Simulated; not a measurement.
Below: the site moment of 1 ML Cr on Ir(111), fcc site, 3 substrate layers, relaxed.

Computed with an electronic-structure code: PBEsol; plane-wave spin-polarised DFT, collinear, PAW, self-consistent single point; PAW set soft_1. Run with cutoff 420 eV, 18×9×1 k-mesh, Fermi-Dirac occupations, smearing width 0.1 eV, initial order antiferro q=(0,1/2,0) +-, supercell matrix ([1, 0, 0], [0, 2, 0], [0, 0, 1]), start orbitals atoms, PAW set soft 1, starting moments 0 0 0 0 0 0 2.5 -2.5 μB. The program's warnings: xc potential rough in thin density. Functional: PBEsol. The state is antiferromagnetic and need not be the lowest. Moments collapse or turn in other orders of this system.

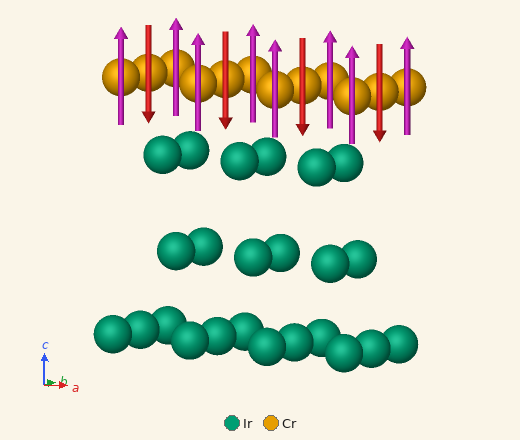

Site moment as arrows, the longest 1.96 μB. Up and down stand for the sign. Arrows give size and sign along the axis of quantisation, drawn up and down the page. The two directions have two colours. 3×1×1 cells are drawn. Some periodic images of atoms are drawn too.

**Question.** What are the main numbers here, and why do they look so?

Opposed moments of equal size cancel, so the cell has no net moment. Symmetry leaves 4 kinds of site among the 8 atoms, and equivalent atoms carry values of equal size. Of the site moment by atom, the largest in size is 1.96 μB, on Cr7.

Site moment by atom:

```
atom  site moment (μB)
 Ir1              0.02
 Ir2             -0.02
 Ir3              0.00
 Ir4              0.00
 Ir5              0.02
 Ir6             -0.02
 Cr7              1.96
 Cr8             -1.96
```

Measured cost: 2 min on 4 threads of Intel Xeon Platinum 8559C (Emerald Rapids), shared host (SCF, PBEsol, spin-polarised, CrIr3, 8 atoms, k-mesh 18×9×1, cutoff 420 eV).

[Logs and program files are shortened in this print: banners, set-up blocks, solver, clock and traceback lines can be left out without a mark of their own.]

[Logs are printed without paths, hosts, clocks, repeated set-up lines and the standing remarks that a program may print on its own settings, such as how far it seeks lower states.]

[Hosts, paths, dates, database ids (printed as entryN), source tags and the programs' standing remarks are cut or masked in the printed files.]

[Where a cell is said to come from a database of computed structures, the database is the Materials Project.]
